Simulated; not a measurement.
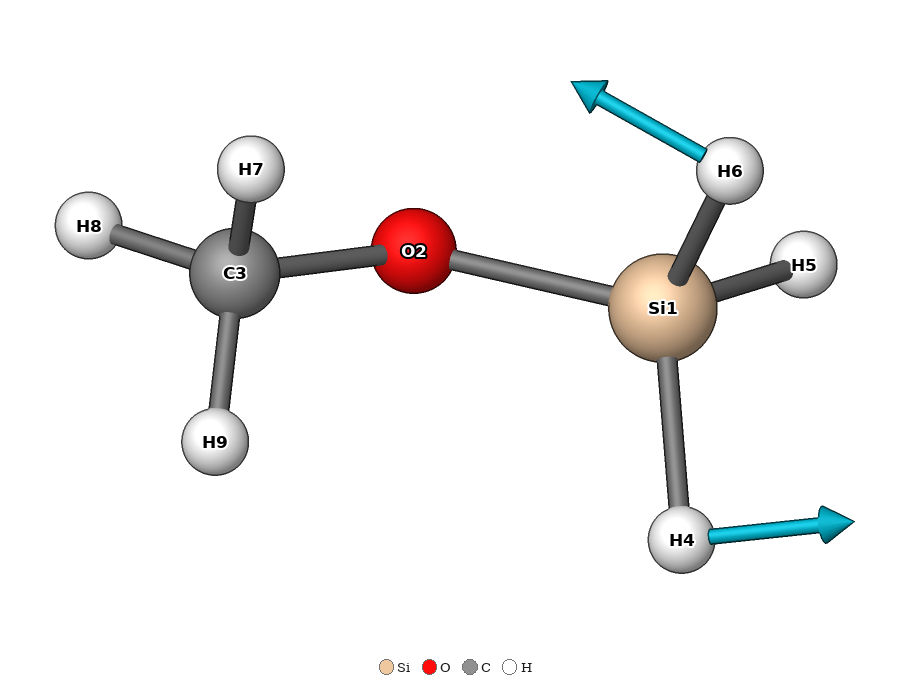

The arrows show one normal mode. Harmonic vibrations computed with RKS PBE0-D4/def2-TZVP at a stationary point of the same level.

> Describe the motion.

Mostly H–Si–O bending.

> At what wavenumber does it lie?

715 cm⁻¹; it is mode 4 of 21 counted from the lowest.

Cost: the PBE0-D4/def2-TZVP vibrational analysis behind this (9 atoms in its input) needed 41 s on 4 threads of Arm Neoverse V1. The host was shared, so the time is rough. The program was a development build.
